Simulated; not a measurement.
# O on Ni(111): the work function

The potential energy of an electron, averaged over planes parallel to the surface, for a clean slab of Ni(111) and one with O on its upper face (PBE). Zero is each slab's Fermi level.

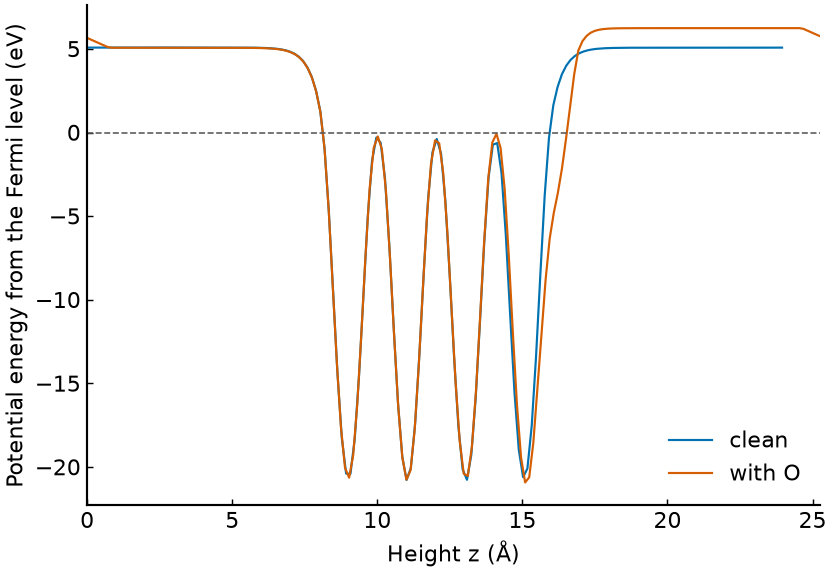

There is one O atom to 10.7 Å² of surface. O raises the work function of the covered face from 5.07 to 6.24 eV; the bare lower face of the same slab stays at 5.07 eV. A rise means that the layer carries a dipole with its negative end outwards, of 0.07 e Å for each adsorbate. The slopes at the cell's edges are the counter-step of the dipole correction.

Unless a measurement is named, the values are calculated.

Wall times of the underlying runs (PBE, spin-polarised, cutoff 420 eV), all on 4 threads of Arm Neoverse V1, shared host:

| run | formula | atoms | k-mesh | wall time |
| --- | --- | --- | --- | --- |
| relaxation of atoms | Ni | 4 | 12×12×1 | 29 s |
| relaxation of atoms and DOS | Ni8O | 18 | 6×6×1 | 14 min |
